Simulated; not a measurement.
# Single-point calculation of SnO2

System: SnO2 (slab, 3 atoms in the cell).
Method: DFT, PBE, plane waves, PAW, no spin polarisation.

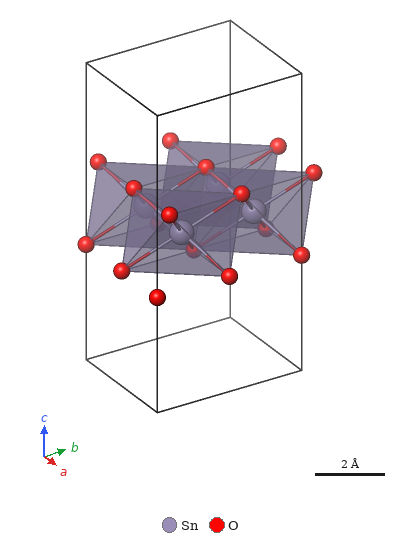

**Figure 1.** The structure (polyhedral view of the 2 × 2 repeat of the cell, with the vacuum cut short, seen slightly off an axis; polyhedra are completed across the faces of the cell). An atom can appear more than once, as a periodic image.

### The input
```yaml
crystal:
  lattice:
    - [3.2274976514, -3.466e-07, 0.0]
    - [-1.6137485255, 2.7950951301, 0.0]
    - [0.0, 0.0, 28.22899288]
  atoms:
    - { symbol: Sn, position: [0.3333333333, 0.6666666667, 0.3188211509] }
    - { symbol: O, position: [0.6666666667, 0.3333333333, 0.3546601387] }
    - { symbol: O, position: [0.0, 0.0, 0.2829821632] }
  periodic: [true, true, false]
basis:
  ecutwfc: 420
kpoints:
  mp_grid: { grid: [12, 12, 1] }
hamiltonian:
  xc: pbe
scf:
  occupations: { method: gaussian, width: 0.02 }
  mixing: { algorithm: broyden, beta: 0.7, ndim: 8 }
output:
  forces: true
  eigenvalues: true
  stress: true
```

Run on 4 threads of Intel Xeon @ 2.50GHz (Skylake/Cascade Lake), 32 GiB of memory available, shared host.

Launch command:
```bash
dft run input.yaml --threads 4 --pin off --max-ram 11264MiB --backend cpu --events-out ev --progress --plain --runs-dir out
```

### Log
```
Engine: dft, x86_64-unknown-linux-gnu
Pseudopotentials: kind: paw
Pseudopotential: Sn, paw, valence charge 14, recommended cutoff 420 eV (normal), Sn.paw
Pseudopotential: O, paw, valence charge 6, recommended cutoff 420 eV (normal), O.paw
Functional definition: PBE
  parameter kappa = 0.804
  parameter beta = 0.06672455060314922
  exchange = pbe_x(kappa = kappa, mu = beta*pi^2/3)
  correlation = pbe_c(beta = beta)
Crystal: 3 atoms, lattice volume = 254.658 Å³
Basis set: ecut = 420 eV, 5051 PW (Γ), exchange–correlation on 48×48×384 points (8 copies of the dense FFT grid, shifted against one another)
Bands: 17, of which v1, the nominal top of the filled ones, is band 13 counted from 1 (12 counted from 0)
Symmetry: 12 space group operations
Space group: P-3m1 (ITA 164), of the structure as read, at distance tolerance 6.3e-5 Å
k-points: 19 of 144
Non-local potential: Sn, projectors of the file, l = 0: 2, l = 1: 2, l = 2: 2, l = 3: 2
Non-local potential: O, projectors of the file, l = 0: 2, l = 1: 2, l = 2: 1
PAW form: soft (Blöchl's): semilocal exchange-correlation on the pseudo side does not see the compensation charge
PAW one-centre angular grid: Sn, 590 points (default); XC on 64 Gauss nodes
PAW one-centre angular grid: O, 110 points (default); XC on 64 Gauss nodes
Initial density: superposition of atomic densities (neutral atoms: chi_scale 0, normalization atom), corrected by the library's trained network
Initial wavefunctions: pseudopotential atomic-orbital guess
Functional: x = pbe(κ = 0.804, μ = 0.2195149727645171), c = pbe(β = 0.06672455060314922)
SCF iter   1: F=—  HF=-7158.521559 eV  |F-HF|=—  |Δ(HF+E_count)|=         —  Δρ=1.23e-3  dr2=2.55e-3  ethr=1.77e-3  ⟨swp⟩=13.9  Hψ=3039  notcnv=0
preconditioner: auto → none  [insulator: Δε(μ)=2.602 eV  Ē_g=19.183 eV  σ=0.020 eV  W_gap=1.00  n_scr=16 (ndim 8)  ℏωp=11.9 eV  f_vac=0.820  D(μ)=0.00/eV (n_scr^D=0)  ε∞_Penn≈1.4]
SCF iter   2: F=—  HF=-7158.521932 eV  |F-HF|=—  |Δ(HF+E_count)|=   3.73e-4  Δρ=1.11e-3  dr2=2.30e-3  ethr=9.82e-6  ⟨swp⟩=5.4  Hψ=1293  notcnv=0  κ⁻¹=1.0e0(r=1)
SCF iter   3: F=—  HF=-7158.521336 eV  |F-HF|=—  |Δ(HF+E_count)|=   5.96e-4  Δρ=1.97e-4  dr2=7.28e-5  ethr=8.83e-6  ⟨swp⟩=3.0  Hψ=613  notcnv=0  κ⁻¹=2.8e-2(r=2)
SCF iter   4: F=—  HF=-7158.521400 eV  |F-HF|=—  |Δ(HF+E_count)|=   6.39e-5  Δρ=5.59e-5  dr2=4.73e-6  ethr=2.80e-7  ⟨swp⟩=4.0  Hψ=867  notcnv=0  κ⁻¹=3.5e-3(r=3)
SCF iter   5: F=—  HF=-7158.521410 eV  |F-HF|=—  |Δ(HF+E_count)|=   1.01e-5  Δρ=9.54e-6  dr2=1.15e-7  ethr=1.82e-8  ⟨swp⟩=3.2  Hψ=868  notcnv=0  κ⁻¹=1.1e-4(r=4)
SCF iter   6: F=-7158.521412 eV  HF=-7158.521412 eV  |F-HF|=8.81e-8  |Δ(HF+E_count)|=   1.86e-6  Δρ=2.07e-6  dr2=5.54e-9  ethr=3.85e-10  ⟨swp⟩=16.4  Hψ=2294  notcnv=0
SCF 1 converged in 6 iterations: F = -7158.521412 eV  dr2 = 5.54e-9
  greatest PAW one-centre occupation: 0.996 electrons in one spin orbital (limit 2), on the Sn atom at site 0 (counted from 0), in its partial waves of l = 2
```

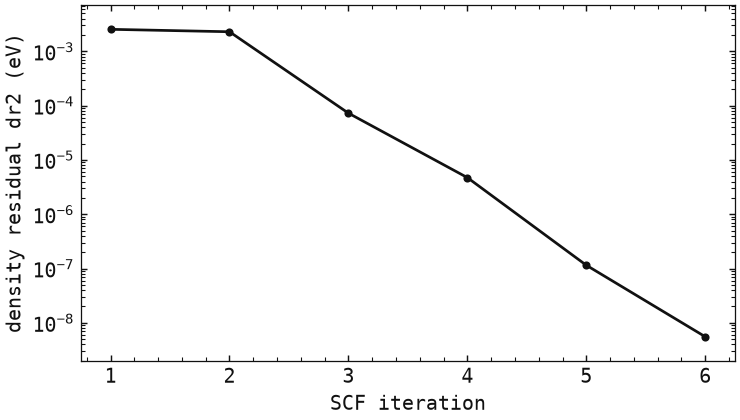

**Figure 2.** Convergence of the self-consistent field: density residual dr2 against the SCF iteration. The residual falls at every step.

```
SCF converged after 6 iterations
Stability not checked: this state was not tested for a lower state beside it, because the mixer in use, unlike msr1, does not test its closes by its own steps (another_mixer; see scf.mixing.algorithm and scf.lower_state_search)
Free energy (F): -7158.521412 eV
Harris-Foulkes:  -7158.521412 eV  (|F-HF|=8.81e-8)
Internal energy: -7158.521412 eV  (E = F + TS)
E sigma→0 (E₀):  -7158.521412 eV
Fermi energy:    -7.011897 eV
--- Per-component energies (eV) ---
  E_band       = -503.903980
  E_kinetic    = 537.623925
  E_local      = -42699.922013  (includes V_loc(G=0)·N_el)
  E_nonlocal   = 66.360576
  E_hartree    = 21157.630266
  E_xc         = -526.974560
  E_vxc        = -281.115947  (∫ρ·V_xc dr)
  E_paw        = -4462.361289  (= ΣΔE_a)
  E_vpaw       = -442.113442  (= ΣTr[D̂ρ^β])
  E_aug_tail   = 0.004818  (compensation charges beyond the density's cutoff)
  E_ewald      = 18769.116865
  E_smearing   = -0.000000  (= −TS)
  E_closure    = -0.000000  (closes the sum)
  Σ components = -7158.521412   (vs F -7158.521412, Δ=0.00e0)
--- Forces (eV/Å), atoms counted from 1 ---
  atom   1  Sn    -0.00000000    -0.00000000     0.00000000
  atom   2  O     -0.00000000     0.00000000    -0.00015324
  atom   3  O      0.00000000     0.00000000     0.00015324
  max |Σ_I F_I| component: 1.85e-17 eV/Å
--- 2D stress c σ (N/m, compression-positive) ---
        0.002850      -0.000000       0.000000
        0.000000       0.002850       0.000000
        0.000000       0.000000       0.000000
  P = ½ c Tr σ = 0.0029 N/m
--- Band table (eV; the first three rows and the last of 19) ---
  k-point 0: bands = ["-28.1877", "-27.9828", "-27.9828", "-27.7944", "-27.7944", "-26.0747", "-24.3869", "-11.8575", "-9.4746", "-9.4746", "-9.0393", "-9.0393", "-8.8763", "-5.7052", "-2.5647", "-0.2165", "-0.2044"]
  k-point 1: bands = ["-28.1622", "-28.0352", "-27.9678", "-27.8105", "-27.7951", "-26.0277", "-24.2812", "-11.9994", "-9.8359", "-9.6670", "-9.2610", "-8.9462", "-8.6733", "-5.3589", "-2.3169", "-0.1138", "-0.0661"]
  k-point 2: bands = ["-28.2175", "-28.0600", "-27.9305", "-27.8370", "-27.7931", "-25.8813", "-24.0134", "-12.4446", "-10.5385", "-10.0459", "-9.4670", "-8.8300", "-8.5449", "-4.5768", "-1.7378", "0.1544", "0.3502"]
  k-point 18: bands = ["-28.4010", "-28.4010", "-27.8168", "-27.8168", "-27.7924", "-23.8348", "-23.8348", "-14.6222", "-11.8037", "-11.8037", "-10.8405", "-8.4625", "-8.4625", "-2.0846", "1.4917", "1.9844", "1.9844"]
```

### Summary

| quantity | value |
| --- | --- |
| outcome | converged |
| electrons treated | 26 |
| free energy | −7158.5214 eV |
| Fermi energy | −7.012 eV |
| gap on the k-point mesh | 2.61 eV |
| largest force (length of the vector) | under 0.001 eV/Å |
| wall time | 1.9 s (CPU time 6.6 s) |
| peak memory | 0.6 GiB |

### Notes

Settings chosen away from the usual ones: scf.mixing.algorithm set to broyden; scf.mixing.beta set to 0.7; scf.mixing.ndim set to 8.
